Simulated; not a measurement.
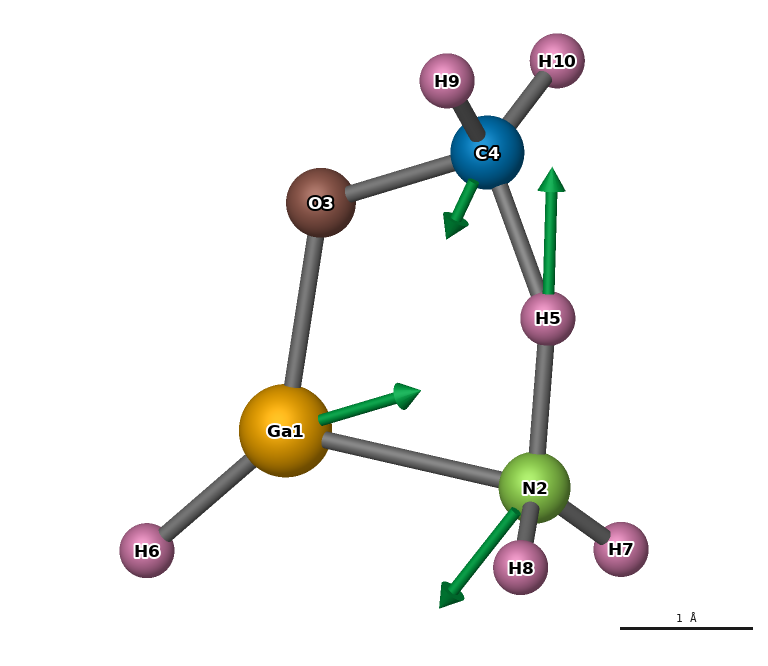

Arrows show the forces on the atoms, 0.3 Å of arrow for 1 eV/Å; forces under a tenth of the largest aren't drawn. Level of theory: PBE0-D4/def2-SVP.

Which bond do the forces act along most?

Answer. N2–H5, now 1.304 Å: the forces push its atoms apart, so a first step downhill lengthens it.

List the force components in the frame of the picture (x right, y up, z towards the viewer), in eV/Å.

| atom | Fx | Fy | Fz |
| --- | --- | --- | --- |
| Ga1 | 2.55 | 0.76 | 1.43 |
| N2 | −1.95 | −2.47 | −1.27 |
| O3 | −0.01 | 0.02 | 0.00 |
| C4 | −0.70 | −1.48 | −0.52 |
| H5 | 0.09 | 3.23 | 0.36 |
| H6 | 0.00 | 0.00 | 0.00 |
| H7 | 0.02 | −0.02 | 0.00 |
| H8 | 0.01 | −0.02 | 0.01 |
| H9 | 0.00 | 0.00 | −0.01 |
| H10 | −0.01 | 0.00 | 0.00 |

Run time: the PBE0-D4/def2-SVP run behind this (10 atoms in its input) took 63 s (wall time) on 4 threads of Arm Neoverse V1. The host was shared, and the program was a development build.
